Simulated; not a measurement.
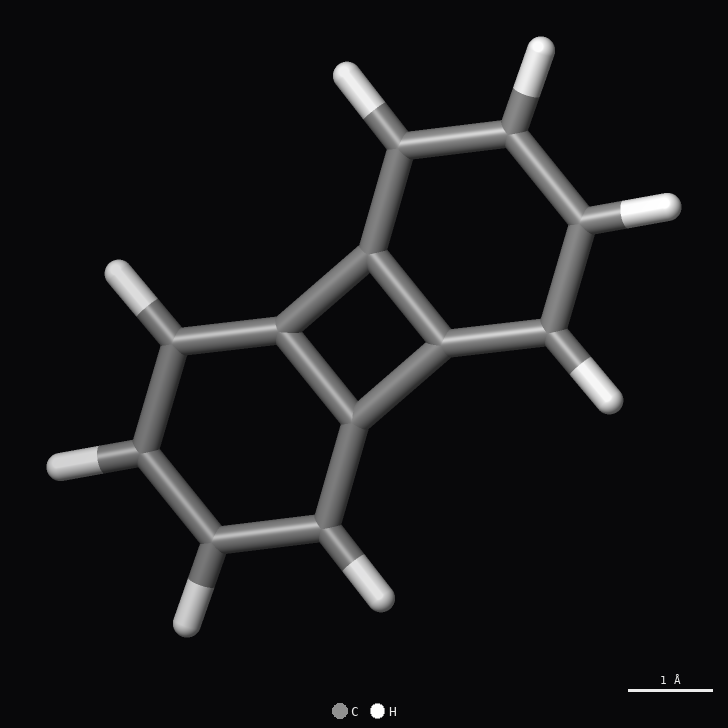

Starting geometry of the run.

The calculation was set up as follows.

```yaml
crystal:
  periodic: [false, false, false]
  atoms:
    - {symbol: C, position_ang: [-1.711514, -1.273528, -2.354273]}
    - {symbol: C, position_ang: [-0.611476, -2.106630, -2.298254]}
    - {symbol: C, position_ang: [0.432130, -1.905078, -1.370067]}
    - {symbol: C, position_ang: [0.282813, -0.836402, -0.534548]}
    - {symbol: C, position_ang: [-0.845277, 0.017941, -0.591994]}
    - {symbol: C, position_ang: [-1.858414, -0.170318, -1.486738]}
    - {symbol: C, position_ang: [-0.282788, 0.836414, 0.534523]}
    - {symbol: C, position_ang: [-0.432063, 1.905157, 1.369964]}
    - {symbol: C, position_ang: [0.611477, 2.106642, 2.298240]}
    - {symbol: C, position_ang: [1.711465, 1.273478, 2.354338]}
    - {symbol: C, position_ang: [1.858365, 0.170255, 1.486820]}
    - {symbol: C, position_ang: [0.845223, -0.018026, 0.592086]}
    - {symbol: H, position_ang: [-2.484822, -1.473819, -3.087106]}
    - {symbol: H, position_ang: [-0.548700, -2.940220, -2.988439]}
    - {symbol: H, position_ang: [1.287259, -2.569788, -1.341256]}
    - {symbol: H, position_ang: [-2.728872, 0.472104, -1.545993]}
    - {symbol: H, position_ang: [-1.287297, 2.569736, 1.341287]}
    - {symbol: H, position_ang: [0.548720, 2.940263, 2.988389]}
    - {symbol: H, position_ang: [2.484841, 1.473861, 3.087075]}
    - {symbol: H, position_ang: [2.728918, -0.472049, 1.545957]}
basis:
  gaussian: {orbitals: def2-SVP}
hamiltonian: {xc: {name: BLYP}, dispersion: d3bjatm}
md: {timestep: 0.5 fs, n_steps: 30, ensemble: nvt_langevin, temperature: 1500, initial_velocities: maxwell_boltzmann, friction: 0.01, seed: 235}
```

Command:

```sh
dft run in.yaml --threads 4 --pin off --events-out ev --progress --plain --max-ram 66560MiB --backend cuda --devices 0, --max-vram 37GiB
```

What the program printed (its end):

```
mean field -12556.05838765 eV, -461.4266349441 hartree, gradient 2.6e-5 eV, S^2 0.000000; 1 other end points of the search recorded, 0 dependent functions left out
the calculation of the forces begins
reference -12556.05879682 eV, -461.4266499810 hartree; 40, 40 occupied and 168, 168 virtual orbitals, 2360 factors
md step    30: t =    15.00 fs  T =   941.0 K  F+E_penalty+E_count = -12557.39985939 eV  E_kin = 2.432627 eV  (58 SCF iters, 3 dispersion substeps)
Total energy: -12557.40026856 eV, -461.4759481581 hartree
Atom 0 at    -1.770236    -1.433737    -2.302706 Å, force     1.937912    -1.898715    -2.266542 eV/Å
Atom 1 at    -0.535045    -2.138712    -2.395240 Å, force     2.544322    -1.196550     1.485492 eV/Å
Atom 2 at     0.633756    -1.912345    -1.446660 Å, force    -0.950994     0.234177    -0.413945 eV/Å
Atom 3 at     0.345684    -0.872880    -0.523540 Å, force     0.111219     0.061455    -1.254733 eV/Å
Atom 4 at    -0.845128    -0.033256    -0.659811 Å, force     0.581806     0.663922     1.358742 eV/Å
Atom 5 at    -1.918191    -0.302190    -1.493599 Å, force     0.439668    -0.274140     0.867614 eV/Å
Atom 6 at    -0.281482     0.915753     0.506194 Å, force    -0.688130    -2.782969    -2.318266 eV/Å
Atom 7 at    -0.471467     2.023859     1.260206 Å, force    -0.970588     3.281692     0.664967 eV/Å
Atom 8 at     0.518159     2.206323     2.321314 Å, force     1.117165     2.513786     0.142235 eV/Å
Atom 9 at     1.710469     1.381093     2.502539 Å, force    -3.163736    -0.474961    -2.414323 eV/Å
Atom 10 at     1.828456     0.219813     1.587763 Å, force     1.263693    -0.346367     0.280234 eV/Å
Atom 11 at     0.840566    -0.008208     0.599202 Å, force     0.700362     1.234078     1.829952 eV/Å
Atom 12 at    -2.435090    -1.761568    -3.128973 Å, force    -0.554239     0.405365     0.639005 eV/Å
Atom 13 at    -0.298048    -3.058178    -3.045419 Å, force    -1.004064     1.314627     0.326135 eV/Å
Atom 14 at     1.660021    -2.512790    -1.513296 Å, force    -2.197549     1.087869     0.181074 eV/Å
Atom 15 at    -2.887418     0.149570    -1.427011 Å, force    -0.682153     0.941837    -0.049894 eV/Å
Atom 16 at    -1.300233     2.992163     0.985207 Å, force     2.185145    -3.055644     0.948130 eV/Å
Atom 17 at     0.462539     3.323225     2.791314 Å, force     0.245594    -2.643034    -0.410840 eV/Å
Atom 18 at     2.444094     1.635246     3.253733 Å, force     0.457896     0.010164     0.330379 eV/Å
Atom 19 at     2.775600    -0.451137     1.634235 Å, force    -1.373330     0.923407     0.074587 eV/Å
Dipole moment:     0.039708     0.008106    -0.058811 e Å
```

Self-consistency was reached.

Timing: the calculation behind this (20 atoms in its input) took 98 s of wall time on one NVIDIA H100 GPU, with 4 threads of AMD EPYC 7R13. The host and GPU were shared, and the program was a development build.
